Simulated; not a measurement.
**InGa3As4: geometry relaxation**

The run: geometry relaxation of InGa3As4 (P-43m, 8 atoms in the cell). Method and program: DFT PBEsol, scalar-relativistic, plane waves, PAW, no spin polarisation.

The structure was built on a prototype by a generator; it need not be a known phase. Figures and captions count atoms from 1; the log counts them from 0 in places.

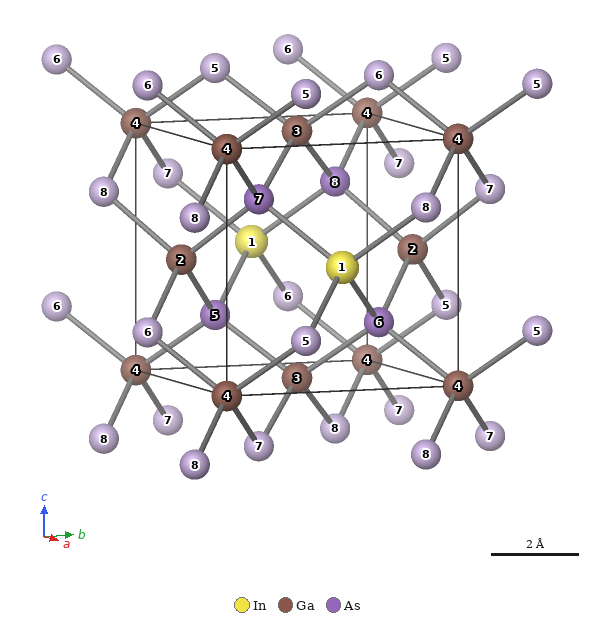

Fig. 1: The starting structure (ball-and-stick view of the cell of the calculation, seen slightly off an axis; neighbours outside the cell are drawn fainter; atoms are numbered from 1 in the order of the input).

The input
```yaml
crystal:
  lattice:
    - [5.7682050139, 0.0, 0.0]
    - [0.0, -5.7682050139, 0.0]
    - [0.0, 0.0, -5.7682050139]
  atoms:
    - { symbol: In, position: [0.0, 0.5, 0.5] }
    - { symbol: Ga, position: [0.5, 0.0, 0.5] }
    - { symbol: Ga, position: [0.5, 0.5, 0.0] }
    - { symbol: Ga, position: [0.0, 0.0, 0.0] }
    - { symbol: As, position: [0.2594893149, 0.2405106851, 0.2405106851] }
    - { symbol: As, position: [0.7405106851, 0.7594893149, 0.2405106851] }
    - { symbol: As, position: [0.7405106851, 0.2405106851, 0.7594893149] }
    - { symbol: As, position: [0.2594893149, 0.7594893149, 0.7594893149] }
basis:
  ecutwfc: 420
kpoints:
  mp_grid: { grid: [6, 6, 6] }
hamiltonian:
  xc: pbesol
scf:
  occupations: { method: gaussian, width: 0.01 }
output:
  forces: true
  stress: true
  eigenvalues: true
  write_density: true
  write_potential: true
  elf: true
  volumetric_format: npy
relax:
  adjacent_minimum: "off"
  f_tol: 0.005
  max_steps: 80
  cell: { stress_tol: 0.05 }
```

Command:
```bash
dft run input.yaml --threads 2 --pin off --max-ram 5120MiB --backend cpu --events-out ev --progress --plain --runs-dir out
```

The program's output
```
Engine: dft, aarch64-unknown-linux-gnu
Pseudopotentials: kind: paw
Pseudopotential: In, paw, valence charge 13, recommended cutoff 420 eV (normal), In.paw
Pseudopotential: Ga, paw, valence charge 13, recommended cutoff 420 eV (normal), Ga.paw
Pseudopotential: As, paw, valence charge 15, recommended cutoff 420 eV (normal), As.paw
Functional definition: PBEsol
  exchange = pbesol_x
  correlation = pbesol_c
Crystal: 8 atoms, lattice volume = 191.921 Å³
Basis set: ecut = 420 eV, 3743 PW (Γ), exchange–correlation on 80×80×80 points (8 copies of the dense FFT grid, shifted against one another)
Bands: 68, of which v1, the nominal top of the filled ones, is band 56 counted from 1 (55 counted from 0)
Symmetry: 24 space group operations
Space group: P-43m (ITA 215), of the structure as read, at distance tolerance 5.8e-5 Å
k-points: 20 of 216 (time reversal used)
Non-local potential: In, projectors of the file, l = 0: 2, l = 1: 2, l = 2: 2, l = 3: 2
Non-local potential: Ga, projectors of the file, l = 0: 2, l = 1: 2, l = 2: 3, l = 3: 1
Non-local potential: As, projectors of the file, l = 0: 2, l = 1: 2, l = 2: 3, l = 3: 1
PAW form: soft (Blöchl's): semilocal exchange-correlation on the pseudo side does not see the compensation charge
PAW frozen core: In, regenerated for the run's functional, and the local potential with it (the file was generated under x = pbe(κ = 0.804, μ = 0.2195149727645171), c = pbe(β = 0.06672455060314922))
PAW frozen core: Ga, regenerated for the run's functional, and the local potential with it (the file was generated under x = pbe(κ = 0.804, μ = 0.2195149727645171), c = pbe(β = 0.06672455060314922))
PAW frozen core: As, regenerated for the run's functional, and the local potential with it (the file was generated under x = pbe(κ = 0.804, μ = 0.2195149727645171), c = pbe(β = 0.06672455060314922))
PAW one-centre angular grid: In, 590 points (default); XC on 64 Gauss nodes
PAW one-centre angular grid: Ga, 590 points (default); XC on 64 Gauss nodes
PAW one-centre angular grid: As, 590 points (default); XC on 64 Gauss nodes
Initial density: superposition of atomic densities (neutral atoms: chi_scale 0, normalization atom), corrected by the library's trained network
Initial wavefunctions: pseudopotential atomic-orbital guess
Functional: x = pbesol(κ = 0.804, μ = 0.12345679012345678), c = pbesol(β = 0.046)
SCF iter   1: F=—  HF=-36009.285715 eV  |F-HF|=—  |Δ(HF+E_count)|=         —  Δρ=3.65e-3  dr2=4.09e-2  ethr=1.77e-3  ⟨swp⟩=6.5  Hψ=5101  notcnv=0  defer=4
preconditioner: auto → Resta (q_TF=auto, 2.494 Å⁻¹)  ε∞=3.5  [insulator: Δε(μ)=0.063 eV  Ē_g=14.344 eV  σ=0.010 eV  W_gap=1.00  n_scr=56 (ndim 8)  ℏωp=22.7 eV  f_vac=0.093  D(μ)=0.00/eV (n_scr^D=0)  ε∞_Penn≈3.5]
SCF iter   2: F=—  HF=-36009.270243 eV  |F-HF|=—  |Δ(HF+E_count)|=   1.55e-2  Δρ=1.78e-3  dr2=9.50e-3  ethr=3.65e-5  ⟨swp⟩=2.9  Hψ=2668  notcnv=0  defer=131
SCF iter   3: F=—  HF=-36009.268664 eV  |F-HF|=—  |Δ(HF+E_count)|=   1.58e-3  Δρ=5.43e-4  dr2=9.37e-4  ethr=8.48e-6  ⟨swp⟩=3.0  Hψ=2062  notcnv=0  defer=131
SCF iter   4: F=—  HF=-36009.268727 eV  |F-HF|=—  |Δ(HF+E_count)|=   6.28e-5  Δρ=2.49e-4  dr2=1.86e-4  ethr=8.36e-7  ⟨swp⟩=2.0  Hψ=2078  notcnv=0  defer=131
SCF iter   5: F=—  HF=-36009.268751 eV  |F-HF|=—  |Δ(HF+E_count)|=   2.36e-5  Δρ=1.25e-4  dr2=3.19e-5  ethr=1.66e-7  ⟨swp⟩=2.0  Hψ=1949  notcnv=0  defer=131
SCF iter   6: F=—  HF=-36009.268740 eV  |F-HF|=—  |Δ(HF+E_count)|=   1.12e-5  Δρ=2.74e-5  dr2=1.34e-6  ethr=2.85e-8  ⟨swp⟩=2.0  Hψ=1949  notcnv=0  defer=131
SCF iter   7: F=-36009.268742 eV  HF=-36009.268742 eV  |F-HF|=5.01e-8  |Δ(HF+E_count)|=   2.44e-6  Δρ=8.00e-6  dr2=9.63e-8  ethr=8.93e-11  ⟨swp⟩=11.3  Hψ=10211  notcnv=0
SCF 1 converged in 7 iterations: F = -36009.268742 eV  dr2 = 9.63e-8
  greatest PAW one-centre occupation: 0.999 electrons in one spin orbital (limit 2), on the As atom at site 5 (counted from 0), in its partial waves of l = 2
relax step   1: F+E_penalty+E_count = -36009.26874208 eV  Δ(F+E_penalty+E_count) = +0.000e0 eV  max|allowed force component| = 6.068e-4 eV/Å  Δτ_max = 0.0000 Å  P = -0.028 GPa  Ω = 191.921 Å³  (7 SCF iters, dr2 threshold 1.00e-7 eV, accepted)
Initial density: handed on by an earlier stage of this run
Initial wavefunctions: pseudopotential atomic-orbital guess (no wavefunctions were taken with the density)
iter 1 solved again at ethr=1.86e-7 eV; its pass at ethr=3.10e-3 eV (dr2=2.08e-4 eV) is discarded
SCF iter   1: F=—  HF=-36009.268782 eV  |F-HF|=—  |Δ(HF+E_count)|=         —  Δρ=7.68e-6  dr2=8.64e-8  ethr=1.86e-7  ⟨swp⟩=3.4  Hψ=8083  notcnv=0
eigensolver tolerance schedule: the retry pair's looser diagonalisation over-reported the residual by 2410.07 of it (diagonalisation noise at 0.17 of the residual, at the tolerance the schedule requests for it); recorded, not acted on — ethr = c·dr2/N_el stays at c = 1.0e-1
preconditioner: auto → Resta (q_TF=auto, 2.494 Å⁻¹)  ε∞=3.5  [insulator: Δε(μ)=0.077 eV  Ē_g=14.366 eV  σ=0.010 eV  W_gap=1.00  n_scr=56 (ndim 8)  ℏωp=22.7 eV  f_vac=0.074  D(μ)=0.00/eV (n_scr^D=0)  ε∞_Penn≈3.5]
SCF iter   2: F=—  HF=-36009.268742 eV  |F-HF|=—  |Δ(HF+E_count)|=   3.98e-5  Δρ=4.07e-6  dr2=2.77e-8  ethr=7.71e-11  ⟨swp⟩=2.5  Hψ=2498  notcnv=0
SCF iter   3: F=—  HF=-36009.268742 eV  |F-HF|=—  |Δ(HF+E_count)|=   4.73e-8  Δρ=2.39e-6  dr2=1.10e-8  ethr=2.48e-11  ⟨swp⟩=2.1  Hψ=1725  notcnv=0
SCF iter   4: F=—  HF=-36009.268742 eV  |F-HF|=—  |Δ(HF+E_count)|=   3.10e-8  Δρ=5.42e-7  dr2=6.39e-10  ethr=9.83e-12  ⟨swp⟩=2.1  Hψ=1949  notcnv=0
SCF iter   5: F=—  HF=-36009.268742 eV  |F-HF|=—  |Δ(HF+E_count)|=  1.75e-10  Δρ=2.14e-7  dr2=1.07e-10  ethr=1.00e-12  ⟨swp⟩=2.0  Hψ=2064  notcnv=0
SCF iter   6: F=-36009.268742 eV  HF=-36009.268742 eV  |F-HF|=7.28e-12  |Δ(HF+E_count)|=  1.46e-11  Δρ=7.36e-8  dr2=1.11e-11  ethr=1.00e-12  ⟨swp⟩=6.1  Hψ=6062  notcnv=0
SCF 2 converged in 6 iterations: F = -36009.268742 eV  dr2 = 1.11e-11
  greatest PAW one-centre occupation: 0.999 electrons in one spin orbital (limit 2), on the As atom at site 7 (counted from 0), in its partial waves of l = 2
relax step   2: F+E_penalty+E_count = -36009.26874216 eV  Δ(F+E_penalty+E_count) = -8.322e-8 eV  max|allowed force component| = 5.858e-4 eV/Å  Δτ_max = 0.0000 Å  P = -0.028 GPa  Ω = 191.921 Å³  stress off target by 2.77e-2 GPa  SCF on the basis re-selected at this cell (its energy is not comparable with the rows above)  (6 SCF iters)
```

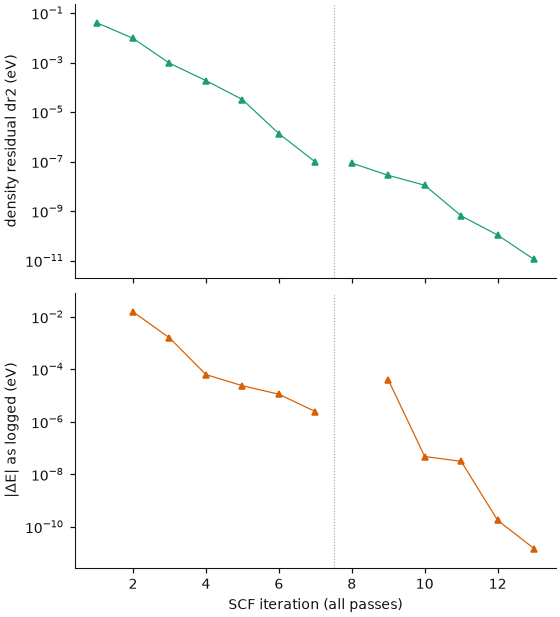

Fig. 2: Convergence of the self-consistent field: density residual dr2 and size of the energy change against the SCF iteration. The dotted lines part the SCF passes of the relaxation: geometry steps, rejected trials and re-solves on a re-selected basis. The passes take 7 and 6 iterations.

```
basis re-selected at this cell: Δ(F+E_penalty+E_count) = -8.322e-8 eV, ΔP = +0.000 GPa vs the last step (what re-selecting the basis moved, of the pressure what is left beyond the Pulay correction that the steps carried, after the strain that the cell walked since its last selection, with what the two solves' SCF thresholds leave and, on support functions, any second-order correction that the steps lacked; it is no measure of the basis error at this ecutwfc). This SCF's stress stands 2.77e-2 GPa from its target on what of the cell is left free (relax.cell.stress_tol is 5.00e-2 GPa) and its largest allowed force component is 5.86e-4 eV/Å (relax.f_tol is 5.00e-3 eV/Å): within both
SCF converged after 6 iterations
Free energy (F): -36009.268742 eV
Harris-Foulkes:  -36009.268742 eV  (|F-HF|=7.28e-12)
Internal energy: -36009.268742 eV  (E = F + TS)
E sigma→0 (E₀):  -36009.268742 eV
Fermi energy:    7.908713 eV
--- Per-component energies (eV) ---
  E_band       = -1273.152846
  E_kinetic    = 1004.643458
  E_local      = -15130.972377  (includes V_loc(G=0)·N_el)
  E_nonlocal   = -1026.523510
  E_hartree    = 7542.804340
  E_xc         = -733.303090
  E_vxc        = -590.710089  (∫ρ·V_xc dr)
  E_paw        = -17106.264607  (= ΣΔE_a)
  E_vpaw       = -615.198832  (= ΣTr[D̂ρ^β])
  E_aug_tail   = -0.000335  (compensation charges beyond the density's cutoff)
  E_ewald      = -10566.343172
  E_core_change = 6.690551  (= ΣΔE_core)
  E_smearing   = -0.000000  (= −TS)
  E_closure    = 0.000000  (closes the sum)
  Σ components = -36009.268742   (vs F -36009.268742, Δ=0.00e0)
--- Forces (eV/Å), atoms counted from 1 ---
  atom   1  In    -0.00000000    -0.00000000    -0.00000000
  atom   2  Ga    -0.00000000     0.00000000    -0.00000000
  atom   3  Ga    -0.00000000     0.00000000     0.00000000
  atom   4  Ga    -0.00000000    -0.00000000     0.00000000
  atom   5  As    -0.00058582    -0.00058582    -0.00058582
  atom   6  As     0.00058582     0.00058582    -0.00058582
  atom   7  As     0.00058582    -0.00058582     0.00058582
  atom   8  As    -0.00058582     0.00058582     0.00058582
  max |Σ_I F_I| component: 3.16e-16 eV/Å
--- Stress (GPa, compression-positive) ---
       -0.027732       0.000000      -0.000000
       -0.000000      -0.027732      -0.000000
       -0.000000      -0.000000      -0.027732
  P = ⅓ Tr σ = -0.0277 GPa (-0.277 kbar)
--- Band table (eV; the first three rows and the last of 20) ---
  k-point 0: bands = ["-27.2522", "-27.2522", "-27.2511", "-27.2511", "-27.2511", "-27.2501", "-27.2501", "-27.2501", "-27.2455", "-27.2440", "-27.2440", "-27.2440", "-27.2389", "-27.2389", "-27.2389", "-27.2387", "-27.2387", "-27.2377", "-27.2377", "-27.2377", "-6.9999", "-6.9999", "-6.9999", "-6.9079", "-6.9079", "-6.9079", "-6.8756", "-6.8756", "-6.8756", "-6.8662", "-6.8662", "-6.8648", "-6.8442", "-6.8352", "-6.8352", "-6.4187", "-6.4187", "-6.4187", "-6.2901", "-6.2901", "-4.6033", "-2.2440", "-2.2440", "-2.2440", "1.0917", "1.0917", "1.7821", "5.2325", "5.2325", "5.2325", "5.3568", "5.3568", "5.3568", "7.8695", "7.8695", "7.8695", "7.9465", "9.2909", "9.2909", "9.2909", "9.4444", "9.6574", "9.6574", "11.6471", "11.6471", "11.6471", "15.2081", "17.5513"]
  k-point 1: bands = ["-27.2521", "-27.2520", "-27.2512", "-27.2511", "-27.2511", "-27.2502", "-27.2502", "-27.2502", "-27.2454", "-27.2441", "-27.2440", "-27.2440", "-27.2389", "-27.2388", "-27.2388", "-27.2387", "-27.2386", "-27.2377", "-27.2377", "-27.2377", "-6.9974", "-6.9974", "-6.9956", "-6.9142", "-6.9067", "-6.9067", "-6.8790", "-6.8790", "-6.8764", "-6.8657", "-6.8642", "-6.8626", "-6.8452", "-6.8366", "-6.8351", "-6.4222", "-6.4209", "-6.4209", "-6.2900", "-6.2896", "-4.4981", "-2.5240", "-2.2300", "-2.2300", "1.1228", "1.3467", "1.9781", "5.0371", "5.0803", "5.0812", "5.0812", "5.4265", "5.4265", "6.5552", "7.5843", "7.5843", "9.1628", "9.2777", "9.7616", "9.7616", "9.8890", "10.1073", "10.1239", "11.2792", "12.0880", "12.0880", "15.7912", "16.3037"]
  k-point 2: bands = ["-27.2519", "-27.2517", "-27.2514", "-27.2510", "-27.2510", "-27.2506", "-27.2503", "-27.2503", "-27.2452", "-27.2443", "-27.2440", "-27.2440", "-27.2389", "-27.2387", "-27.2387", "-27.2387", "-27.2385", "-27.2379", "-27.2379", "-27.2379", "-6.9921", "-6.9921", "-6.9845", "-6.9287", "-6.9034", "-6.9034", "-6.8873", "-6.8873", "-6.8775", "-6.8648", "-6.8597", "-6.8576", "-6.8482", "-6.8405", "-6.8349", "-6.4286", "-6.4253", "-6.4253", "-6.2899", "-6.2888", "-4.1939", "-3.1075", "-2.2017", "-2.2017", "1.1892", "1.6365", "2.7386", "4.5882", "4.6951", "4.7701", "4.7701", "5.2417", "5.7374", "5.7374", "6.9629", "6.9629", "9.4420", "10.0316", "10.6711", "10.7002", "10.9791", "10.9791", "11.2639", "11.3004", "13.1065", "13.1065", "14.6305", "14.6305"]
  k-point 19: bands = ["-27.2512", "-27.2512", "-27.2512", "-27.2511", "-27.2511", "-27.2511", "-27.2506", "-27.2506", "-27.2447", "-27.2443", "-27.2443", "-27.2443", "-27.2387", "-27.2387", "-27.2385", "-27.2385", "-27.2385", "-27.2380", "-27.2380", "-27.2380", "-6.9847", "-6.9689", "-6.9689", "-6.9689", "-6.9028", "-6.9028", "-6.9028", "-6.9001", "-6.9001", "-6.8506", "-6.8506", "-6.8506", "-6.8432", "-6.8432", "-6.8432", "-6.4373", "-6.4373", "-6.4373", "-6.2851", "-6.2851", "-2.9284", "-2.9284", "-2.9284", "-2.9137", "1.3900", "1.3900", "1.3900", "1.7331", "6.5184", "6.5184", "6.6919", "6.6919", "6.6919", "7.0427", "7.0427", "7.0427", "8.6090", "8.6090", "8.6090", "9.1555", "12.2416", "12.2416", "12.2416", "12.5638", "12.5638", "12.5638", "12.7135", "12.7135"]
--- Relaxed structure (1 steps of the walk, 1 accepted, 1 SCFs on fresh bases) ---
  F+E_penalty+E_count = -36009.26874216 eV   max|allowed force component| = 5.858e-4 eV/Å   (the final SCF, on the basis selected at the relaxed cell)
  cell:  # Å, volume = 191.9208 Å³
    - [5.7682050139, 0.0, 0.0]
    - [0.0, -5.7682050139, 0.0]
    - [0.0, 0.0, -5.7682050139]
  atoms:
    - { symbol: In, position: [0.0, 0.49999999999999994, 0.49999999999999994] }
    - { symbol: Ga, position: [0.49999999999999994, 0.0, 0.49999999999999994] }
    - { symbol: Ga, position: [0.49999999999999994, 0.49999999999999994, 0.0] }
    - { symbol: Ga, position: [0.0, 0.0, 0.0] }
    - { symbol: As, position: [0.2594893149, 0.24051068509999998, 0.24051068509999998] }
    - { symbol: As, position: [0.7405106850999998, 0.7594893148999999, 0.24051068509999998] }
    - { symbol: As, position: [0.7405106850999998, 0.24051068509999998, 0.7594893148999999] }
    - { symbol: As, position: [0.2594893149, 0.7594893148999999, 0.7594893148999999] }
```

Trajectory as extended XYZ (Å, eV, eV/Å), 2 frames, from step=1 to step=2
```
8
Lattice="5.7682 0.0000 0.0000 0.0000 -5.7682 0.0000 0.0000 0.0000 -5.7682" Properties=species:S:1:pos:R:3:forces:R:3 step=1 energy=-36009.26874 pressure_GPa=-0.03
In    0.0000   -2.8841   -2.8841    0.0000   0.0000   0.0000
Ga    2.8841    0.0000   -2.8841    0.0000   0.0000   0.0000
Ga    2.8841   -2.8841    0.0000    0.0000   0.0000   0.0000
Ga    0.0000    0.0000    0.0000    0.0000   0.0000   0.0000
As    1.4968   -1.3873   -1.3873   -0.0006  -0.0006  -0.0006
As    4.2714   -4.3809   -1.3873    0.0006   0.0006  -0.0006
As    4.2714   -1.3873   -4.3809    0.0006  -0.0006   0.0006
As    1.4968   -4.3809   -4.3809   -0.0006   0.0006   0.0006
8
Lattice="5.7682 0.0000 0.0000 0.0000 -5.7682 0.0000 0.0000 0.0000 -5.7682" Properties=species:S:1:pos:R:3:forces:R:3 step=2 energy=-36009.26874 pressure_GPa=-0.03
In    0.0000   -2.8841   -2.8841    0.0000   0.0000   0.0000
Ga    2.8841    0.0000   -2.8841    0.0000   0.0000   0.0000
Ga    2.8841   -2.8841    0.0000    0.0000   0.0000   0.0000
Ga    0.0000    0.0000    0.0000    0.0000   0.0000   0.0000
As    1.4968   -1.3873   -1.3873   -0.0006  -0.0006  -0.0006
As    4.2714   -4.3809   -1.3873    0.0006   0.0006  -0.0006
As    4.2714   -1.3873   -4.3809    0.0006  -0.0006   0.0006
As    1.4968   -4.3809   -4.3809   -0.0006   0.0006   0.0006
```

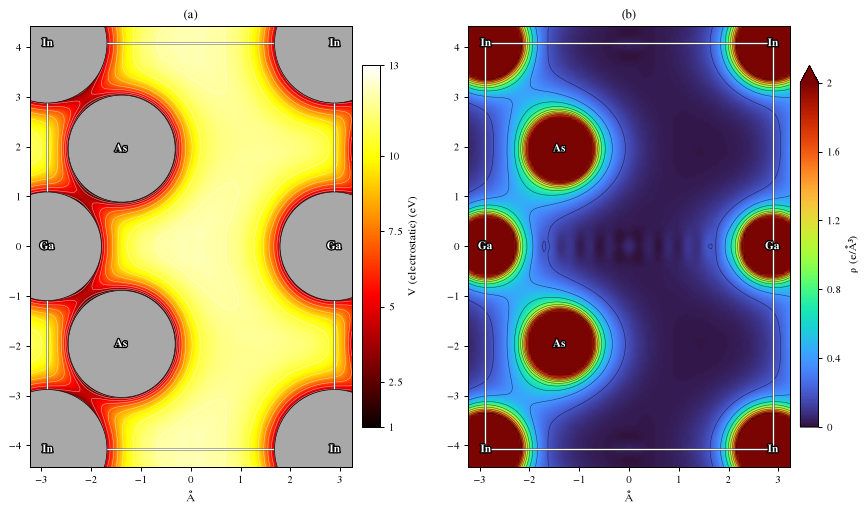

Fig. 3: (a) electrostatic potential energy of an electron; (b) valence charge density (pseudo) on the (11̄0) plane of the conventional cell. Grey discs, where drawn, cover atomic cores. The section cuts through In, Ga and As sites. Ga–As (2.47 Å): ρ at the midpoint is about 0.48 e/Å³. In–As (2.59 Å): ρ is about 0.44 e/Å³ halfway. The density dies away to nearly zero in the voids. Outside the cores the potential energy rises away from the atoms and is highest about 2.3 Å from the nearest atoms; outside the discs it spans about 10 eV, and its zero is arbitrary. In a PAW calculation such maps are meaningful between the atoms, not at the nuclei.

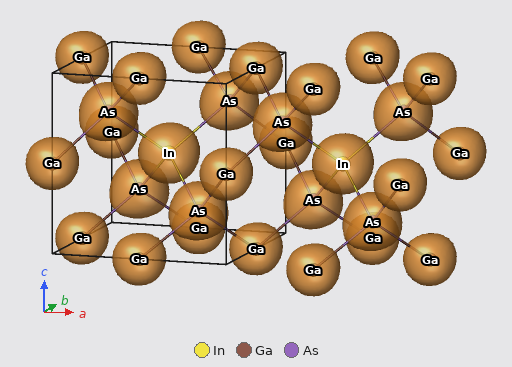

Fig. 4: Isosurface of the valence electron density at 0.6 e/Å³ (orange), seen slightly off an axis. Sticks mark near contacts. The outline is the cell set on symmetry axes. At this value the density breaks into separate islands; it holds about 75 % of the electrons treated as valence (semicore included). It is pinched off along the Ga–As (2.47 Å) and In–As (2.59 Å) contacts. On the grid the lowest density along these lines, outside the cores, is 0.46 e/Å³ (Ga–As, 2.47 Å) and 0.43 e/Å³ (In–As, 2.59 Å).

Summary

```json
{"quantity": "outcome", "value": "converged"}
{"quantity": "space group (tolerance 0.01 Å)", "value": "P-43m (215)"}
{"quantity": "electrons treated", "value": "112"}
{"quantity": "free energy", "value": "−36009.2687 eV"}
{"quantity": "Fermi energy", "value": "7.909 eV"}
{"quantity": "gap on the k-point mesh", "value": "0.08 eV"}
{"quantity": "pressure", "value": "−0.03 GPa"}
{"quantity": "final volume", "value": "191.92 Å³"}
{"quantity": "largest force (length of the vector) at the end", "value": "0.001 eV/Å"}
{"quantity": "final cell", "value": "a = 5.768 Å, b = 5.768 Å, c = 5.768 Å, α = 90.00°, β = 90.00°, γ = 90.00°"}
{"quantity": "hardware", "value": "2 threads of Arm Neoverse V1, 112 GiB of memory available, shared host"}
{"quantity": "wall time", "value": "39 s (CPU time 77 s)"}
{"quantity": "peak memory", "value": "0.58 GiB"}
```
